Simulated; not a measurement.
# WH$_{3}$O$_{2}$F$_{3}$: molecular dynamics (part 1 of 5)

- system: WH$_{3}$O$_{2}$F$_{3}$
- method: RKS PBE0-D4/def2-SVP

It belongs to a series of runs on one base structure; here: dynamics from the highest image of the converged band. Figures and captions count atoms from 1; the log counts them from 0 in places.

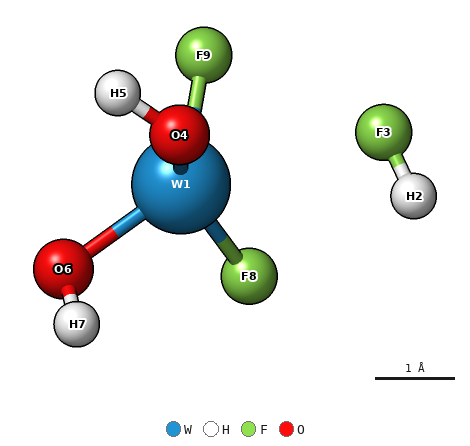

*The starting structure (ball-and-stick view, seen at a tilt; atoms are numbered from 1 in the order of the input). Sticks mark near contacts.*

Bond lengths as drawn: F–H 0.93 Å, F–W 1.87 Å, H–O 0.98 Å and O–W 1.87 Å.

The input:
```yaml
crystal:
  periodic: [false, false, false]
  atoms:
    - { symbol: W, position_ang: [-0.467997, -0.004361, -0.208444] }
    - { symbol: H, position_ang: [1.977348, -0.183471, 1.493816] }
    - { symbol: F, position_ang: [2.086419, 0.051125, 0.604608] }
    - { symbol: O, position_ang: [-0.515962, 1.842339, 0.100375] }
    - { symbol: H, position_ang: [-0.972603, 2.331993, -0.612383] }
    - { symbol: O, position_ang: [-2.321757, -0.219612, -0.094122] }
    - { symbol: H, position_ang: [-2.645889, 0.005198, 0.803519] }
    - { symbol: F, position_ang: [-0.069004, -1.643986, 0.586814] }
    - { symbol: F, position_ang: [0.737543, 0.061573, -1.630884] }
basis:
  gaussian: { orbitals: def2-SVP }
hamiltonian:
  xc: pbe0
  dispersion: d4
md:
  timestep: 0.5
  n_steps: 188
  ensemble: nve
  temperature: 300.0
  initial_velocities: maxwell_boltzmann
  seed: 3563
```

Machine: 2 threads of Arm Neoverse V1, 24 GiB of memory available, shared host.

Command:
```bash
dft run input.yaml --threads 2 --pin off --max-ram 3072MiB --backend cpu --events-out ev --progress --plain --runs-dir out
```

Log:
```
Engine: dft, aarch64-unknown-linux-gnu
Functional definition: PBE0
  parameter a = 0.25
  parameter kappa = 0.804
  parameter beta = 0.06672455060314922
  exchange = (1 - a)*pbe_x(kappa = kappa, mu = beta*pi^2/3) + a*exact_x
  correlation = pbe_c(beta = beta)
1211 factors; integrals over basis functions are off by at most 3.0e-4 eV
mean field evaluation 1: about -14089.0425 eV, gradient 8.1e1 eV
mean field evaluation 2: about -14025.9255 eV, gradient 2.0e2 eV
mean field evaluation 4: about -14100.1568 eV, gradient 9.7e0 eV
mean field evaluation 8: about -14100.4130 eV, gradient 4.1e-1 eV
mean field evaluation 16: about -14100.4135 eV, gradient 1.0e-3 eV
mean field -14100.41345305 eV, -518.1806367961 hartree, gradient 3.3e-5 eV, S^2 0.000000; 0 other end points of the search recorded, 0 dependent functions left out
the calculation of the forces begins
reference -14100.41350521 eV, -518.1806387128 hartree; 30, 30 occupied and 87, 87 virtual orbitals, 1211 factors
md step     0: t =     0.00 fs  T =   300.0 K  F+E_penalty+E_count = -14100.56057703 eV  E_kin = 0.271446 eV  conserved = -14100.28913103 eV  (36 SCF iters)
these checks for a lower state are left out or cut short: starts, cluster_reference, orbital_swaps, neighbouring_geometries, increment
1211 factors; integrals over basis functions are off by at most 3.1e-4 eV
mean field -14100.41088832 eV, -518.1805425442 hartree, gradient 2.0e-5 eV, S^2 0.000000; 0 other end points of the search recorded, 0 dependent functions left out
the calculation of the forces begins
reference -14100.41094051 eV, -518.1805444618 hartree; 30, 30 occupied and 87, 87 virtual orbitals, 1211 factors
md step     1: t =     0.50 fs  T =   297.1 K  F+E_penalty+E_count = -14100.55790965 eV  E_kin = 0.268841 eV  conserved = -14100.28906841 eV  (41 SCF iters, 9 dispersion substeps)
[... from here on the SCF iterations and repeated set-up lines of each step are left out, up to the last step ...]
md step     2: t =     1.00 fs  T =   289.8 K  F+E_penalty+E_count = -14100.55110795 eV  E_kin = 0.262196 eV  conserved = -14100.28891217 eV  (41 SCF iters, 9 dispersion substeps)
md step     3: t =     1.50 fs  T =   280.6 K  F+E_penalty+E_count = -14100.54262222 eV  E_kin = 0.253875 eV  conserved = -14100.28874736 eV  (41 SCF iters, 9 dispersion substeps)
md step     4: t =     2.00 fs  T =   272.3 K  F+E_penalty+E_count = -14100.53505748 eV  E_kin = 0.246410 eV  conserved = -14100.28864733 eV  (41 SCF iters, 9 dispersion substeps)
md step     5: t =     2.50 fs  T =   266.7 K  F+E_penalty+E_count = -14100.53000394 eV  E_kin = 0.241354 eV  conserved = -14100.28865044 eV  (41 SCF iters, 9 dispersion substeps)
md step     6: t =     3.00 fs  T =   263.8 K  F+E_penalty+E_count = -14100.52741188 eV  E_kin = 0.238659 eV  conserved = -14100.28875317 eV  (41 SCF iters, 9 dispersion substeps)
md step     7: t =     3.50 fs  T =   261.6 K  F+E_penalty+E_count = -14100.52564888 eV  E_kin = 0.236738 eV  conserved = -14100.28891064 eV  (41 SCF iters, 9 dispersion substeps)
md step     8: t =     4.00 fs  T =   257.7 K  F+E_penalty+E_count = -14100.52222930 eV  E_kin = 0.233184 eV  conserved = -14100.28904532 eV  (41 SCF iters, 9 dispersion substeps)
md step     9: t =     4.50 fs  T =   249.7 K  F+E_penalty+E_count = -14100.51504601 eV  E_kin = 0.225972 eV  conserved = -14100.28907419 eV  (41 SCF iters, 9 dispersion substeps)
md step    10: t =     5.00 fs  T =   237.3 K  F+E_penalty+E_count = -14100.50364820 eV  E_kin = 0.214691 eV  conserved = -14100.28895704 eV  (41 SCF iters, 9 dispersion substeps)
md step    11: t =     5.50 fs  T =   222.2 K  F+E_penalty+E_count = -14100.48981353 eV  E_kin = 0.201070 eV  conserved = -14100.28874349 eV  (41 SCF iters, 9 dispersion substeps)
md step    12: t =     6.00 fs  T =   208.0 K  F+E_penalty+E_count = -14100.47675536 eV  E_kin = 0.188191 eV  conserved = -14100.28856413 eV  (41 SCF iters, 9 dispersion substeps)
md step    13: t =     6.50 fs  T =   197.4 K  F+E_penalty+E_count = -14100.46715742 eV  E_kin = 0.178616 eV  conserved = -14100.28854106 eV  (41 SCF iters, 9 dispersion substeps)
md step    14: t =     7.00 fs  T =   190.9 K  F+E_penalty+E_count = -14100.46137196 eV  E_kin = 0.172687 eV  conserved = -14100.28868467 eV  (41 SCF iters, 9 dispersion substeps)
md step    15: t =     7.50 fs  T =   186.1 K  F+E_penalty+E_count = -14100.45726707 eV  E_kin = 0.168383 eV  conserved = -14100.28888423 eV  (41 SCF iters, 9 dispersion substeps)
md step    16: t =     8.00 fs  T =   180.0 K  F+E_penalty+E_count = -14100.45185511 eV  E_kin = 0.162851 eV  conserved = -14100.28900362 eV  (42 SCF iters, 9 dispersion substeps)
md step    17: t =     8.50 fs  T =   170.6 K  F+E_penalty+E_count = -14100.44333429 eV  E_kin = 0.154355 eV  conserved = -14100.28897900 eV  (36 SCF iters, 9 dispersion substeps)
md step    18: t =     9.00 fs  T =   158.3 K  F+E_penalty+E_count = -14100.43209193 eV  E_kin = 0.143252 eV  conserved = -14100.28884000 eV  (42 SCF iters, 9 dispersion substeps)
md step    19: t =     9.50 fs  T =   145.5 K  F+E_penalty+E_count = -14100.42029798 eV  E_kin = 0.131631 eV  conserved = -14100.28866728 eV  (42 SCF iters, 9 dispersion substeps)
md step    20: t =    10.00 fs  T =   135.0 K  F+E_penalty+E_count = -14100.41067236 eV  E_kin = 0.122130 eV  conserved = -14100.28854225 eV  (42 SCF iters, 9 dispersion substeps)
md step    21: t =    10.50 fs  T =   129.0 K  F+E_penalty+E_count = -14100.40520082 eV  E_kin = 0.116686 eV  conserved = -14100.28851531 eV  (42 SCF iters, 9 dispersion substeps)
md step    22: t =    11.00 fs  T =   127.9 K  F+E_penalty+E_count = -14100.40431209 eV  E_kin = 0.115716 eV  conserved = -14100.28859655 eV  (42 SCF iters, 9 dispersion substeps)
md step    23: t =    11.50 fs  T =   130.4 K  F+E_penalty+E_count = -14100.40671741 eV  E_kin = 0.117964 eV  conserved = -14100.28875302 eV  (42 SCF iters, 9 dispersion substeps)
md step    24: t =    12.00 fs  T =   133.8 K  F+E_penalty+E_count = -14100.40994805 eV  E_kin = 0.121033 eV  conserved = -14100.28891471 eV  (42 SCF iters, 9 dispersion substeps)
md step    25: t =    12.50 fs  T =   135.4 K  F+E_penalty+E_count = -14100.41147670 eV  E_kin = 0.122482 eV  conserved = -14100.28899498 eV  (42 SCF iters, 9 dispersion substeps)
md step    26: t =    13.00 fs  T =   133.9 K  F+E_penalty+E_count = -14100.41006505 eV  E_kin = 0.121131 eV  conserved = -14100.28893393 eV  (42 SCF iters, 9 dispersion substeps)
md step    27: t =    13.50 fs  T =   130.3 K  F+E_penalty+E_count = -14100.40665067 eV  E_kin = 0.117900 eV  conserved = -14100.28875044 eV  (42 SCF iters, 9 dispersion substeps)
md step    28: t =    14.00 fs  T =   127.6 K  F+E_penalty+E_count = -14100.40400792 eV  E_kin = 0.115451 eV  conserved = -14100.28855718 eV  (42 SCF iters, 9 dispersion substeps)
md step    29: t =    14.50 fs  T =   128.8 K  F+E_penalty+E_count = -14100.40503242 eV  E_kin = 0.116540 eV  conserved = -14100.28849209 eV  (41 SCF iters, 9 dispersion substeps)
md step    30: t =    15.00 fs  T =   134.9 K  F+E_penalty+E_count = -14100.41068965 eV  E_kin = 0.122082 eV  conserved = -14100.28860722 eV  (41 SCF iters, 9 dispersion substeps)
md step    31: t =    15.50 fs  T =   144.2 K  F+E_penalty+E_count = -14100.41925327 eV  E_kin = 0.130432 eV  conserved = -14100.28882090 eV  (40 SCF iters, 9 dispersion substeps)
md step    32: t =    16.00 fs  T =   153.1 K  F+E_penalty+E_count = -14100.42750012 eV  E_kin = 0.138509 eV  conserved = -14100.28899140 eV  (40 SCF iters, 9 dispersion substeps)
md step    33: t =    16.50 fs  T =   158.9 K  F+E_penalty+E_count = -14100.43283070 eV  E_kin = 0.143805 eV  conserved = -14100.28902540 eV  (40 SCF iters, 9 dispersion substeps)
md step    34: t =    17.00 fs  T =   161.1 K  F+E_penalty+E_count = -14100.43470507 eV  E_kin = 0.145778 eV  conserved = -14100.28892657 eV  (40 SCF iters, 9 dispersion substeps)
md step    35: t =    17.50 fs  T =   161.2 K  F+E_penalty+E_count = -14100.43463825 eV  E_kin = 0.145872 eV  conserved = -14100.28876638 eV  (38 SCF iters, 9 dispersion substeps)
md step    36: t =    18.00 fs  T =   161.9 K  F+E_penalty+E_count = -14100.43512741 eV  E_kin = 0.146497 eV  conserved = -14100.28863061 eV  (40 SCF iters, 9 dispersion substeps)
md step    37: t =    18.50 fs  T =   165.5 K  F+E_penalty+E_count = -14100.43830894 eV  E_kin = 0.149727 eV  conserved = -14100.28858144 eV  (40 SCF iters, 9 dispersion substeps)
md step    38: t =    19.00 fs  T =   172.8 K  F+E_penalty+E_count = -14100.44495961 eV  E_kin = 0.156318 eV  conserved = -14100.28864137 eV  (41 SCF iters, 9 dispersion substeps)
md step    39: t =    19.50 fs  T =   182.7 K  F+E_penalty+E_count = -14100.45413018 eV  E_kin = 0.165341 eV  conserved = -14100.28878965 eV  (41 SCF iters, 9 dispersion substeps)
md step    40: t =    20.00 fs  T =   192.9 K  F+E_penalty+E_count = -14100.46348564 eV  E_kin = 0.174520 eV  conserved = -14100.28896527 eV  (41 SCF iters, 9 dispersion substeps)
md step    41: t =    20.50 fs  T =   200.3 K  F+E_penalty+E_count = -14100.47028765 eV  E_kin = 0.181205 eV  conserved = -14100.28908228 eV  (41 SCF iters, 9 dispersion substeps)
md step    42: t =    21.00 fs  T =   203.0 K  F+E_penalty+E_count = -14100.47274394 eV  E_kin = 0.183677 eV  conserved = -14100.28906674 eV  (41 SCF iters, 9 dispersion substeps)
md step    43: t =    21.50 fs  T =   201.4 K  F+E_penalty+E_count = -14100.47112192 eV  E_kin = 0.182212 eV  conserved = -14100.28891021 eV  (41 SCF iters, 9 dispersion substeps)
md step    44: t =    22.00 fs  T =   198.0 K  F+E_penalty+E_count = -14100.46782026 eV  E_kin = 0.179118 eV  conserved = -14100.28870236 eV  (40 SCF iters, 9 dispersion substeps)
md step    45: t =    22.50 fs  T =   196.1 K  F+E_penalty+E_count = -14100.46597997 eV  E_kin = 0.177393 eV  conserved = -14100.28858665 eV  (40 SCF iters, 9 dispersion substeps)
md step    46: t =    23.00 fs  T =   197.5 K  F+E_penalty+E_count = -14100.46733794 eV  E_kin = 0.178688 eV  conserved = -14100.28865017 eV  (40 SCF iters, 9 dispersion substeps)
md step    47: t =    23.50 fs  T =   201.3 K  F+E_penalty+E_count = -14100.47094339 eV  E_kin = 0.182097 eV  conserved = -14100.28884649 eV  (40 SCF iters, 9 dispersion substeps)
md step    48: t =    24.00 fs  T =   204.2 K  F+E_penalty+E_count = -14100.47383826 eV  E_kin = 0.184801 eV  conserved = -14100.28903761 eV  (38 SCF iters, 9 dispersion substeps)
md step    49: t =    24.50 fs  T =   203.4 K  F+E_penalty+E_count = -14100.47310750 eV  E_kin = 0.184001 eV  conserved = -14100.28910680 eV  (39 SCF iters, 9 dispersion substeps)
md step    50: t =    25.00 fs  T =   197.4 K  F+E_penalty+E_count = -14100.46765899 eV  E_kin = 0.178628 eV  conserved = -14100.28903097 eV  (39 SCF iters, 9 dispersion substeps)
md step    51: t =    25.50 fs  T =   187.6 K  F+E_penalty+E_count = -14100.45863211 eV  E_kin = 0.169764 eV  conserved = -14100.28886843 eV  (40 SCF iters, 9 dispersion substeps)
md step    52: t =    26.00 fs  T =   176.6 K  F+E_penalty+E_count = -14100.44854201 eV  E_kin = 0.159835 eV  conserved = -14100.28870671 eV  (40 SCF iters, 9 dispersion substeps)
md step    53: t =    26.50 fs  T =   167.2 K  F+E_penalty+E_count = -14100.43992400 eV  E_kin = 0.151306 eV  conserved = -14100.28861754 eV  (40 SCF iters, 9 dispersion substeps)
md step    54: t =    27.00 fs  T =   160.9 K  F+E_penalty+E_count = -14100.43418664 eV  E_kin = 0.145551 eV  conserved = -14100.28863563 eV  (35 SCF iters, 9 dispersion substeps)
md step    55: t =    27.50 fs  T =   157.3 K  F+E_penalty+E_count = -14100.43104857 eV  E_kin = 0.142296 eV  conserved = -14100.28875227 eV  (40 SCF iters, 9 dispersion substeps)
md step    56: t =    28.00 fs  T =   154.5 K  F+E_penalty+E_count = -14100.42868266 eV  E_kin = 0.139766 eV  conserved = -14100.28891644 eV  (40 SCF iters, 9 dispersion substeps)
md step    57: t =    28.50 fs  T =   149.7 K  F+E_penalty+E_count = -14100.42454206 eV  E_kin = 0.135496 eV  conserved = -14100.28904584 eV  (40 SCF iters, 9 dispersion substeps)
md step    58: t =    29.00 fs  T =   141.0 K  F+E_penalty+E_count = -14100.41666129 eV  E_kin = 0.127604 eV  conserved = -14100.28905779 eV  (40 SCF iters, 9 dispersion substeps)
md step    59: t =    29.50 fs  T =   128.2 K  F+E_penalty+E_count = -14100.40491694 eV  E_kin = 0.115996 eV  conserved = -14100.28892101 eV  (40 SCF iters, 9 dispersion substeps)
md step    60: t =    30.00 fs  T =   113.6 K  F+E_penalty+E_count = -14100.39144969 eV  E_kin = 0.102750 eV  conserved = -14100.28870006 eV  (41 SCF iters, 9 dispersion substeps)
md step    61: t =    30.50 fs  T =   100.7 K  F+E_penalty+E_count = -14100.37963727 eV  E_kin = 0.091103 eV  conserved = -14100.28853454 eV  (41 SCF iters, 9 dispersion substeps)
md step    62: t =    31.00 fs  T =    92.2 K  F+E_penalty+E_count = -14100.37198835 eV  E_kin = 0.083450 eV  conserved = -14100.28853874 eV  (40 SCF iters, 9 dispersion substeps)
md step    63: t =    31.50 fs  T =    88.1 K  F+E_penalty+E_count = -14100.36845121 eV  E_kin = 0.079748 eV  conserved = -14100.28870291 eV  (39 SCF iters, 9 dispersion substeps)
md step    64: t =    32.00 fs  T =    85.8 K  F+E_penalty+E_count = -14100.36655615 eV  E_kin = 0.077654 eV  conserved = -14100.28890221 eV  (41 SCF iters, 9 dispersion substeps)
md step    65: t =    32.50 fs  T =    82.1 K  F+E_penalty+E_count = -14100.36326301 eV  E_kin = 0.074260 eV  conserved = -14100.28900350 eV  (40 SCF iters, 9 dispersion substeps)
md step    66: t =    33.00 fs  T =    75.2 K  F+E_penalty+E_count = -14100.35697833 eV  E_kin = 0.068021 eV  conserved = -14100.28895698 eV  (40 SCF iters, 9 dispersion substeps)
md step    67: t =    33.50 fs  T =    65.8 K  F+E_penalty+E_count = -14100.34836453 eV  E_kin = 0.059560 eV  conserved = -14100.28880493 eV  (40 SCF iters, 9 dispersion substeps)
md step    68: t =    34.00 fs  T =    56.5 K  F+E_penalty+E_count = -14100.33974598 eV  E_kin = 0.051113 eV  conserved = -14100.28863302 eV  (40 SCF iters, 9 dispersion substeps)
md step    69: t =    34.50 fs  T =    50.0 K  F+E_penalty+E_count = -14100.33379516 eV  E_kin = 0.045274 eV  conserved = -14100.28852075 eV  (39 SCF iters, 9 dispersion substeps)
md step    70: t =    35.00 fs  T =    48.4 K  F+E_penalty+E_count = -14100.33227276 eV  E_kin = 0.043759 eV  conserved = -14100.28851368 eV  (40 SCF iters, 9 dispersion substeps)
md step    71: t =    35.50 fs  T =    51.6 K  F+E_penalty+E_count = -14100.33528936 eV  E_kin = 0.046675 eV  conserved = -14100.28861440 eV  (40 SCF iters, 9 dispersion substeps)
md step    72: t =    36.00 fs  T =    58.0 K  F+E_penalty+E_count = -14100.34126450 eV  E_kin = 0.052483 eV  conserved = -14100.28878195 eV  (35 SCF iters, 9 dispersion substeps)
md step    73: t =    36.50 fs  T =    64.8 K  F+E_penalty+E_count = -14100.34759255 eV  E_kin = 0.058653 eV  conserved = -14100.28893951 eV  (40 SCF iters, 9 dispersion substeps)
md step    74: t =    37.00 fs  T =    69.5 K  F+E_penalty+E_count = -14100.35186479 eV  E_kin = 0.062865 eV  conserved = -14100.28899974 eV  (40 SCF iters, 9 dispersion substeps)
md step    75: t =    37.50 fs  T =    71.1 K  F+E_penalty+E_count = -14100.35321612 eV  E_kin = 0.064304 eV  conserved = -14100.28891250 eV  (40 SCF iters, 9 dispersion substeps)
md step    76: t =    38.00 fs  T =    71.1 K  F+E_penalty+E_count = -14100.35304230 eV  E_kin = 0.064326 eV  conserved = -14100.28871657 eV  (39 SCF iters, 9 dispersion substeps)
md step    77: t =    38.50 fs  T =    72.7 K  F+E_penalty+E_count = -14100.35435277 eV  E_kin = 0.065813 eV  conserved = -14100.28853972 eV  (40 SCF iters, 9 dispersion substeps)
md step    78: t =    39.00 fs  T =    78.8 K  F+E_penalty+E_count = -14100.35982449 eV  E_kin = 0.071310 eV  conserved = -14100.28851415 eV  (40 SCF iters, 9 dispersion substeps)
md step    79: t =    39.50 fs  T =    89.7 K  F+E_penalty+E_count = -14100.36983798 eV  E_kin = 0.081173 eV  conserved = -14100.28866507 eV  (39 SCF iters, 9 dispersion substeps)
md step    80: t =    40.00 fs  T =   103.0 K  F+E_penalty+E_count = -14100.38210523 eV  E_kin = 0.093217 eV  conserved = -14100.28888777 eV  (39 SCF iters, 9 dispersion substeps)
md step    81: t =    40.50 fs  T =   115.1 K  F+E_penalty+E_count = -14100.39321675 eV  E_kin = 0.104177 eV  conserved = -14100.28903925 eV  (40 SCF iters, 9 dispersion substeps)
md step    82: t =    41.00 fs  T =   123.5 K  F+E_penalty+E_count = -14100.40079512 eV  E_kin = 0.111751 eV  conserved = -14100.28904432 eV  (40 SCF iters, 9 dispersion substeps)
md step    83: t =    41.50 fs  T =   127.9 K  F+E_penalty+E_count = -14100.40468323 eV  E_kin = 0.115758 eV  conserved = -14100.28892538 eV  (41 SCF iters, 9 dispersion substeps)
md step    84: t =    42.00 fs  T =   130.3 K  F+E_penalty+E_count = -14100.40666139 eV  E_kin = 0.117899 eV  conserved = -14100.28876259 eV  (41 SCF iters, 9 dispersion substeps)
md step    85: t =    42.50 fs  T =   133.3 K  F+E_penalty+E_count = -14100.40923528 eV  E_kin = 0.120595 eV  conserved = -14100.28864025 eV  (41 SCF iters, 9 dispersion substeps)
md step    86: t =    43.00 fs  T =   138.9 K  F+E_penalty+E_count = -14100.41430850 eV  E_kin = 0.125695 eV  conserved = -14100.28861351 eV  (41 SCF iters, 9 dispersion substeps)
md step    87: t =    43.50 fs  T =   147.7 K  F+E_penalty+E_count = -14100.42229380 eV  E_kin = 0.133598 eV  conserved = -14100.28869554 eV  (41 SCF iters, 9 dispersion substeps)
md step    88: t =    44.00 fs  T =   158.1 K  F+E_penalty+E_count = -14100.43189829 eV  E_kin = 0.143043 eV  conserved = -14100.28885558 eV  (41 SCF iters, 9 dispersion substeps)
md step    89: t =    44.50 fs  T =   167.5 K  F+E_penalty+E_count = -14100.44062520 eV  E_kin = 0.151601 eV  conserved = -14100.28902416 eV  (41 SCF iters, 9 dispersion substeps)
md step    90: t =    45.00 fs  T =   173.3 K  F+E_penalty+E_count = -14100.44588711 eV  E_kin = 0.156774 eV  conserved = -14100.28911276 eV  (35 SCF iters, 9 dispersion substeps)
md step    91: t =    45.50 fs  T =   173.9 K  F+E_penalty+E_count = -14100.44638092 eV  E_kin = 0.157324 eV  conserved = -14100.28905707 eV  (40 SCF iters, 9 dispersion substeps)
md step    92: t =    46.00 fs  T =   170.4 K  F+E_penalty+E_count = -14100.44303447 eV  E_kin = 0.154163 eV  conserved = -14100.28887124 eV  (41 SCF iters, 9 dispersion substeps)
md step    93: t =    46.50 fs  T =   165.8 K  F+E_penalty+E_count = -14100.43872656 eV  E_kin = 0.150060 eV  conserved = -14100.28866631 eV  (41 SCF iters, 9 dispersion substeps)
md step    94: t =    47.00 fs  T =   163.6 K  F+E_penalty+E_count = -14100.43657688 eV  E_kin = 0.147992 eV  conserved = -14100.28858477 eV  (41 SCF iters, 9 dispersion substeps)
md step    95: t =    47.50 fs  T =   164.8 K  F+E_penalty+E_count = -14100.43781756 eV  E_kin = 0.149132 eV  conserved = -14100.28868546 eV  (41 SCF iters, 9 dispersion substeps)
md step    96: t =    48.00 fs  T =   168.0 K  F+E_penalty+E_count = -14100.44092680 eV  E_kin = 0.152036 eV  conserved = -14100.28889044 eV  (41 SCF iters, 9 dispersion substeps)
md step    97: t =    48.50 fs  T =   169.9 K  F+E_penalty+E_count = -14100.44277739 eV  E_kin = 0.153722 eV  conserved = -14100.28905494 eV  (41 SCF iters, 9 dispersion substeps)
md step    98: t =    49.00 fs  T =   167.7 K  F+E_penalty+E_count = -14100.44080443 eV  E_kin = 0.151723 eV  conserved = -14100.28908127 eV  (41 SCF iters, 9 dispersion substeps)
md step    99: t =    49.50 fs  T =   160.9 K  F+E_penalty+E_count = -14100.43452242 eV  E_kin = 0.145552 eV  conserved = -14100.28897062 eV  (41 SCF iters, 9 dispersion substeps)
md step   100: t =    50.00 fs  T =   151.2 K  F+E_penalty+E_count = -14100.42557252 eV  E_kin = 0.136778 eV  conserved = -14100.28879466 eV  (43 SCF iters, 9 dispersion substeps)
```

Cost: the PBE0-D4/def2-SVP dynamics run behind this (9 atoms in its input) took 16 min of wall time on 2 threads of Arm Neoverse V1. The machine was shared, and the program was a development build.
